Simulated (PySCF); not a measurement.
## Run report: C3H10AlN, geometry relaxation

System: C3H10AlN, SMILES [NH3+][AlH2-][CH]1CC1.
Method: PBE0-D3(BJ)/def2-SVP geometry optimisation, gas phase (PySCF 2.14.0).

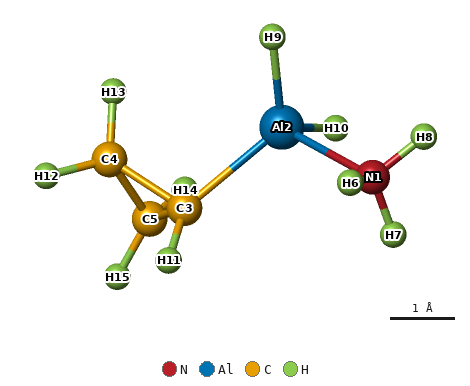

The input geometry (ball-and-stick view, seen at a tilt; atoms are numbered from 1 in the order of the input). Sticks mark near contacts. Bond lengths as drawn: Al–C 2.00 Å, Al–H 1.56 to 1.59 Å, Al–N 2.08 Å, C–C 1.47 to 1.50 Å, C–H 1.08 to 1.10 Å and H–N 0.98 to 1.03 Å.

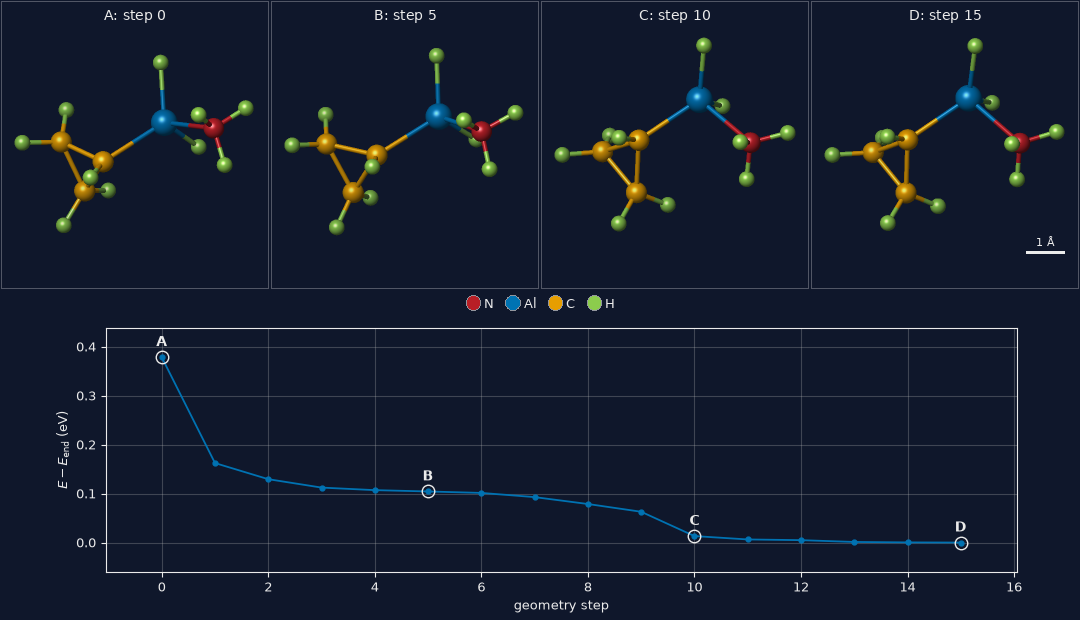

Frames of the relaxation (ball-and-stick view, seen at a tilt) above the curves, on which the letters mark them (steps are counted from 0).

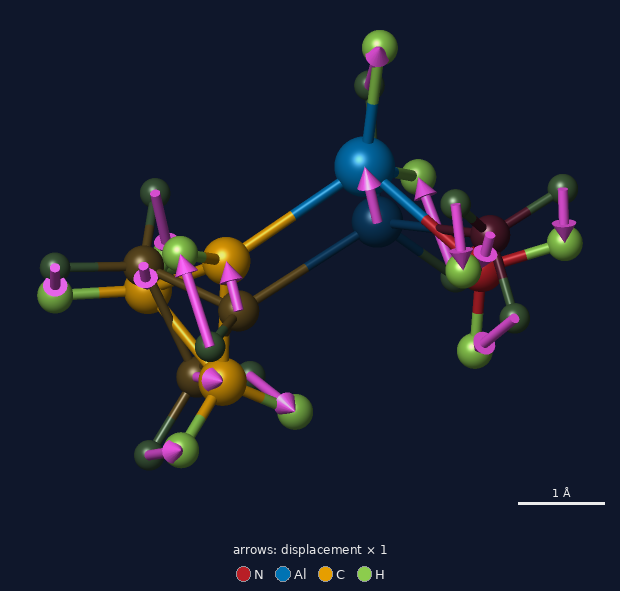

Start (faint) and end (solid) with the displacements as pink arrows, at true length (ball-and-stick view, seen at a tilt). The two geometries are laid on each other by the best rigid fit. The largest move after the best rigid fit is that of H10, 1.25 Å. By element the largest moves are H 1.25 Å, Al 0.69 Å, C 0.62 Å, N 0.54 Å. Among the contacts that change: Al2–H10 1.564 → 1.611 Å, C3–C4 1.474 → 1.513 Å, N1–H6 0.983 → 1.021 Å, Al2–C3 1.997 → 1.969 Å. Among the angles that change: Al2–C3–H11 133.7° → 118.5°, Al2–C3–C4 105.5° → 120.6°, Al2–C3–C5 107.7° → 118.9°. After 15 geometry steps the energy has fallen by 0.379 eV. The largest force component goes from 2.3 to 0.023 eV/Å. (Atoms are counted from 1 in the order of the input.)

These pictures come from the run below.

**The input**
```
{"job": {"xc": "PBE0", "basis": "def2-SVP", "d3": "d3bj", "grid": 1, "shake": 0.01, "kind": "geom"}, "charge": 0, "multiplicity": 1}
N      2.526200     0.033070     0.232860
Al     0.574700     0.688700     0.551610
C     -0.572260    -0.674580    -0.351580
C     -1.893870    -0.567350     0.291370
C     -1.694730     0.055010    -1.037360
H      2.663370    -0.869980     0.596870
H      2.745860     0.054370    -0.761810
H      3.148760     0.709210     0.696350
H      0.616220     0.713690     2.139000
H      0.688900     2.088900    -0.136480
H     -0.381070    -1.661130    -0.767490
H     -2.549920    -1.447400     0.351040
H     -2.068010     0.097760     1.142810
H     -1.656860     1.148710    -1.055490
H     -2.162640    -0.386350    -1.898960
```

The first line tells a small driver script what to run in PySCF; the rest is the geometry in Å.

Command:
```bash
OMP_NUM_THREADS=1 python <driver script> task.json out
```

**Output**
```
step   0  E = -416.97378456  max force = 0.044472
step   1  E = -416.98173136  max force = 0.006756
step   2  E = -416.98294097  max force = 0.005658
step   3  E = -416.98357166  max force = 0.003815
step   4  E = -416.98376329  max force = 0.002075
step   5  E = -416.98386288  max force = 0.001302
step   6  E = -416.98397205  max force = 0.002333
step   7  E = -416.98428646  max force = 0.006023
step   8  E = -416.98480399  max force = 0.011692
step   9  E = -416.98538561  max force = 0.009902
step  10  E = -416.98721019  max force = 0.005552
step  11  E = -416.98746358  max force = 0.002678
step  12  E = -416.98751666  max force = 0.001746
step  13  E = -416.98765209  max force = 0.000840
step  14  E = -416.98768473  max force = 0.000571
step  15  E = -416.98769696  max force = 0.000446
optimisation converged
```

**Trajectory as extended XYZ (Å, eV, eV/Å), 7 of the 16 frames kept, from step=0 to step=15**
```
15
Properties=species:S:1:pos:R:3:forces:R:3 step=0 energy=-11346.43461
N     2.5262    0.0331    0.2329   -0.2745   2.2868  -0.5161
Al    0.5747    0.6887    0.5516    0.3485  -1.0208  -0.1794
C    -0.5723   -0.6746   -0.3516    1.1407   0.7690   0.2099
C    -1.8939   -0.5674    0.2914   -1.7108  -0.4336   0.5132
C    -1.6947    0.0550   -1.0374   -0.0221   0.4722   0.1158
H     2.6634   -0.8700    0.5969    0.4154  -1.6252   0.6329
H     2.7459    0.0544   -0.7618    0.0395  -0.1727  -0.0268
H     3.1488    0.7092    0.6964   -0.1206  -0.4442  -0.0949
H     0.6162    0.7137    2.1390   -0.0648  -0.0560   0.2890
H     0.6889    2.0889   -0.1365   -0.0389   0.5285  -0.3031
H    -0.3811   -1.6611   -0.7675    0.3855  -0.1952  -0.0386
H    -2.5499   -1.4474    0.3510    0.1037   0.0292  -0.0334
H    -2.0680    0.0978    1.1428    0.1441   0.0767   0.1999
H    -1.6569    1.1487   -1.0555    0.0078   0.0687  -0.2299
H    -2.1626   -0.3864   -1.8990   -0.3536  -0.2834  -0.5384
15
Properties=species:S:1:pos:R:3:forces:R:3 step=2 energy=-11346.68377
N     2.5512   -0.0007    0.1967   -0.1232   0.0258  -0.0357
Al    0.6528    0.7400    0.6019    0.0576   0.0040   0.0191
C    -0.5944   -0.5183   -0.2695   -0.2910   0.1295  -0.0080
C    -2.0070   -0.5599    0.2869   -0.1323  -0.1214   0.0566
C    -1.7709    0.0567   -1.0463    0.1479   0.0319  -0.0172
H     2.6757   -0.9517    0.5459    0.0292   0.0004  -0.0126
H     2.7491   -0.0018   -0.8046    0.0198  -0.0338  -0.0047
H     3.2506    0.5907    0.6474    0.0163  -0.0174   0.0082
H     0.7389    0.7154    2.2101    0.0114  -0.0222   0.0033
H     0.8051    2.1843   -0.0941    0.0036   0.0177   0.0026
H    -0.2787   -1.4954   -0.6557    0.1430  -0.0353   0.0290
H    -2.5328   -1.5211    0.3062    0.0373   0.0046   0.0252
H    -2.2780    0.0810    1.1354    0.0722   0.0221  -0.0242
H    -1.8379    1.1466   -1.1424   -0.0239  -0.0137  -0.0185
H    -2.1395   -0.4828   -1.9246    0.0322   0.0079  -0.0232
15
Properties=species:S:1:pos:R:3:forces:R:3 step=5 energy=-11346.70886
N     2.4739   -0.0155    0.1378    0.0648  -0.0042   0.0026
Al    0.6606    0.8151    0.6990   -0.0293   0.0098  -0.0095
C    -0.5920   -0.4346   -0.1800    0.0280  -0.0090   0.0240
C    -2.0349   -0.5706    0.2661    0.0669   0.0260  -0.0002
C    -1.7287    0.0238   -1.0681   -0.0176  -0.0159  -0.0627
H     2.5669   -0.9838    0.4491   -0.0186   0.0102   0.0035
H     2.6028   -0.0069   -0.8753   -0.0198   0.0070   0.0010
H     3.2492    0.5083    0.5474    0.0001  -0.0027  -0.0116
H     0.8328    0.7201    2.2975    0.0117  -0.0127  -0.0033
H     0.8413    2.2745    0.0402   -0.0165   0.0047   0.0135
H    -0.1610   -1.3944   -0.5068   -0.0324  -0.0087   0.0195
H    -2.4807   -1.5697    0.2953   -0.0174   0.0052  -0.0049
H    -2.3953    0.0885    1.0639   -0.0254  -0.0101  -0.0051
H    -1.8827    1.0985   -1.2163    0.0197   0.0038   0.0251
H    -1.9680   -0.5703   -1.9564   -0.0141  -0.0034   0.0081
15
Properties=species:S:1:pos:R:3:forces:R:3 step=8 energy=-11346.73447
N     2.3504    0.1154   -0.0591   -0.2539   0.0681   0.1323
Al    0.6430    0.7214    1.0044    0.1363  -0.1696  -0.2195
C    -0.5892   -0.5085    0.0498    0.6012   0.0151   0.2625
C    -2.0749   -0.4430    0.1925   -0.5733   0.1139  -0.3416
C    -1.4457   -0.1090   -1.1311   -0.1378   0.0253   0.3052
H     2.4754   -0.8865    0.1003    0.0968   0.0974  -0.0983
H     2.1550    0.2615   -1.0495    0.0325  -0.0892  -0.0555
H     3.2220    0.5952    0.1621    0.0248  -0.0238   0.0635
H     1.1097    0.3487    2.4934   -0.0186  -0.0498   0.0407
H     0.6001    2.2761    0.6213   -0.0675   0.0826  -0.0333
H    -0.2082   -1.5418   -0.0094   -0.1134  -0.0028  -0.0060
H    -2.6560   -1.3684    0.2565    0.0597  -0.0589   0.0056
H    -2.5504    0.3833    0.7345    0.1312  -0.0201   0.1219
H    -1.4495    0.9476   -1.4142    0.0261   0.0141  -0.1582
H    -1.5974   -0.8089   -1.9583    0.0558  -0.0024  -0.0193
15
Properties=species:S:1:pos:R:3:forces:R:3 step=10 energy=-11346.79994
N     2.2307    0.2787   -0.1731   -0.1377  -0.0261  -0.0288
Al    0.6419    0.4797    1.1509    0.0909   0.0715   0.2517
C    -0.6372   -0.6831    0.2346   -0.2855   0.0428  -0.1623
C    -2.0874   -0.2549    0.0923    0.1345  -0.0822  -0.0671
C    -1.1900   -0.2082   -1.1014   -0.0668  -0.0370   0.0461
H     2.5461   -0.6902   -0.1849    0.0414  -0.0858  -0.0030
H     1.8625    0.4813   -1.1047    0.0597   0.0227  -0.0076
H     3.0509    0.8653   -0.0186   -0.0385   0.0613   0.0337
H     1.3039   -0.0469    2.5208    0.0563   0.0392  -0.0355
H     0.3227    2.0541    0.9951    0.0354  -0.0445  -0.0232
H    -0.5371   -1.7740    0.3028    0.0826  -0.0237  -0.0031
H    -2.8499   -1.0408    0.1051   -0.0065   0.0418   0.0260
H    -2.4194    0.6852    0.5457    0.0371   0.0243  -0.0168
H    -0.8857    0.7782   -1.4758   -0.0193  -0.0113   0.0016
H    -1.3678   -0.9414   -1.8953    0.0166   0.0071  -0.0118
15
Properties=species:S:1:pos:R:3:forces:R:3 step=12 energy=-11346.80828
N     2.2440    0.2539   -0.1533    0.0311  -0.0452  -0.0529
Al    0.6553    0.5029    1.1501   -0.0799  -0.0387  -0.0766
C    -0.6396   -0.6496    0.2015    0.0007   0.0220   0.0341
C    -2.1042   -0.2757    0.1016    0.0322  -0.0434   0.0442
C    -1.2493   -0.2007   -1.1169    0.0584   0.0898  -0.0400
H     2.5582   -0.7178   -0.1588    0.0096   0.0114   0.0095
H     1.9212    0.4662   -1.0992   -0.0009   0.0144   0.0064
H     3.0583    0.8391    0.0370   -0.0175   0.0113   0.0182
H     1.3232   -0.0144    2.5180    0.0023  -0.0007  -0.0037
H     0.4005    2.0822    0.9616   -0.0073  -0.0002   0.0183
H    -0.4831   -1.7368    0.2517   -0.0086  -0.0028   0.0142
H    -2.8488   -1.0765    0.1479   -0.0081   0.0067   0.0163
H    -2.4372    0.6593    0.5648   -0.0129   0.0139  -0.0268
H    -0.9999    0.7945   -1.5081    0.0068  -0.0184   0.0273
H    -1.4142   -0.9435   -1.9044   -0.0060  -0.0201   0.0113
15
Properties=species:S:1:pos:R:3:forces:R:3 step=15 energy=-11346.81319
N     2.2011    0.2920   -0.1845    0.0058  -0.0082  -0.0132
Al    0.6525    0.4289    1.1869   -0.0047  -0.0079  -0.0019
C    -0.6658   -0.6915    0.2469   -0.0045   0.0098   0.0028
C    -2.0925   -0.2193    0.0722   -0.0057   0.0138   0.0171
C    -1.1823   -0.2372   -1.1090    0.0068  -0.0188  -0.0229
H     2.5666   -0.6596   -0.2412    0.0011   0.0079   0.0032
H     1.8399    0.5324   -1.1094    0.0009  -0.0035   0.0003
H     2.9862    0.9131    0.0146   -0.0036   0.0017   0.0064
H     1.3941   -0.1326    2.4983    0.0019  -0.0010   0.0018
H     0.3537    2.0086    1.0838    0.0064   0.0048   0.0036
H    -0.5836   -1.7838    0.3337   -0.0007   0.0013   0.0013
H    -2.8972   -0.9603    0.1078    0.0027  -0.0051  -0.0062
H    -2.3757    0.7538    0.4883   -0.0037  -0.0030   0.0019
H    -0.8492    0.7283   -1.5115   -0.0005   0.0054   0.0042
H    -1.3636   -0.9900   -1.8835   -0.0023   0.0028   0.0017
```

**Results in brief**

- outcome: converged
- total energy: −416.987697 hartree
- dipole moment: 5.36 D
- point group: C1
- hardware: 1 CPU thread, shared host
- wall time: 94 s
- peak memory: 0.53 GiB

Hardware: one thread of Arm Neoverse V1. The machine was shared with other jobs.
